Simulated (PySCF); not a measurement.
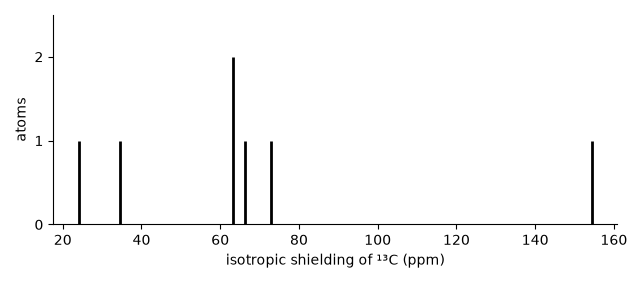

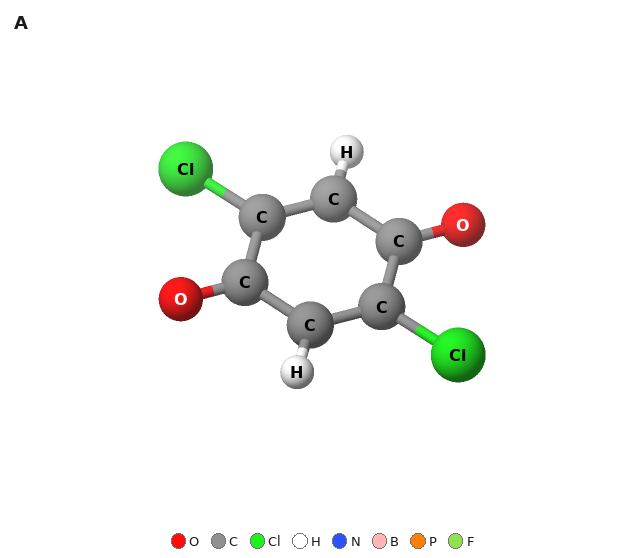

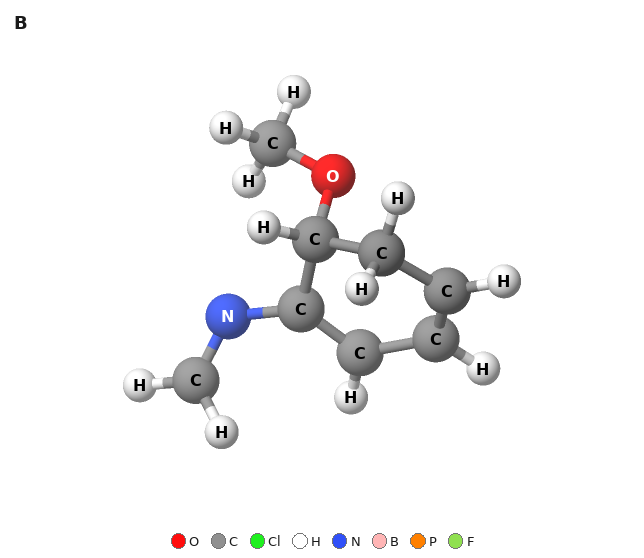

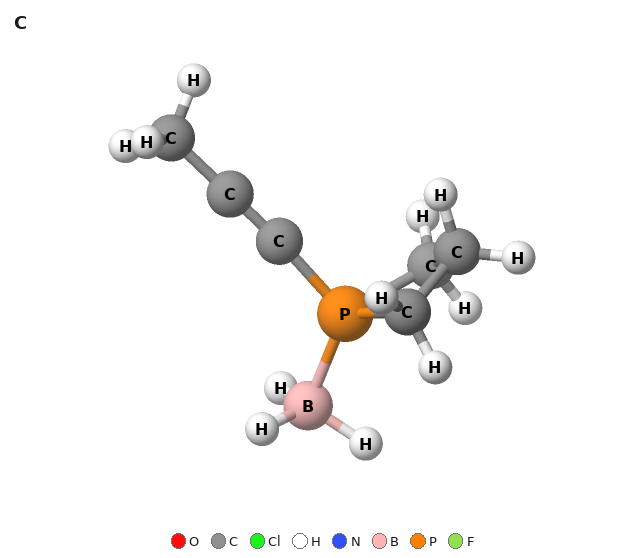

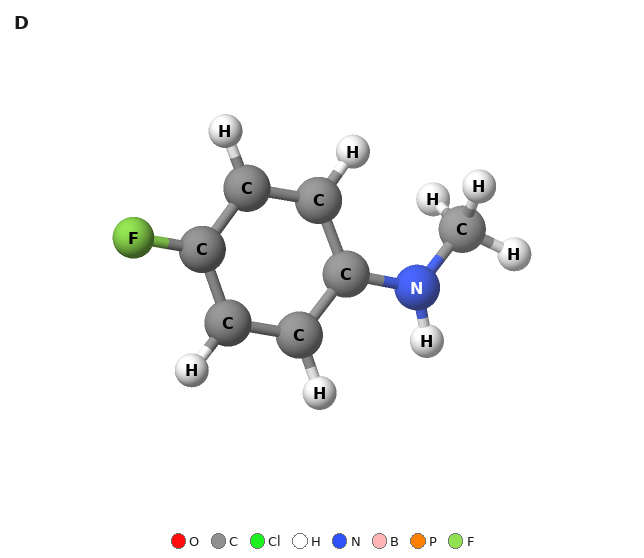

The sticks are computed shieldings of one of the molecules, for one fixed geometry (PBE0-D3(BJ)/def2-SVP) without averaging over rotations. Low shielding means a high chemical shift. Method: GIAO PBE0/pcSseg-1 NMR shielding, non-relativistic, IEF-PCM acetone (PySCF 2.14.0).

Match the spectrum to a structure.

D, `CNc1ccc(F)cc1`. Its 7 C atoms give lines at 24.1, 34.5, 63.2 (2 atoms), 66.3, 72.9, 154.3 ppm.

Timing: 4 timed runs behind this (PBE0/pcSseg-1 NMR shielding; inputs of 12 to 21 atoms) needed 27 to 51 s of wall time each, on one thread of Arm Neoverse V1 or Intel Xeon Platinum 8559C. The hosts were shared with other jobs, which can slow a run.
